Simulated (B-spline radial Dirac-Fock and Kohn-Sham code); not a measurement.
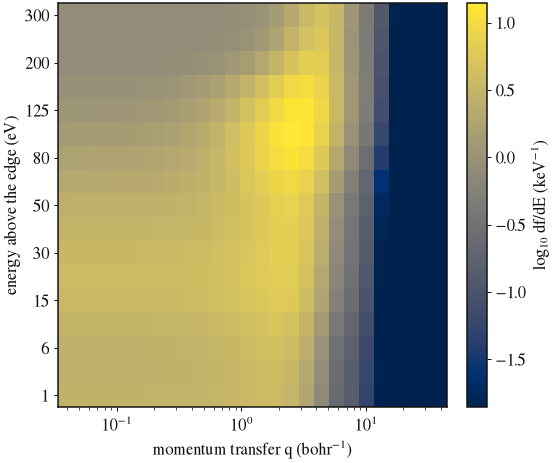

The generalised oscillator strength of one subshell against momentum transfer and energy above the edge (a Bethe surface; one row an energy, not to scale). System: neutral Bh, O4 (5d3/2) edge at 229.9 eV (a computed orbital energy). Level of theory: first Born approximation, a Dirac–Hartree–Slater potential with a Latter tail, continuum alone (no white lines); calculated with a radial B-spline solver.

Q: Is there a maximum at finite q at 80 eV above the edge?

A: Yes, 11.9 keV⁻¹ near q = 2.5 bohr⁻¹.
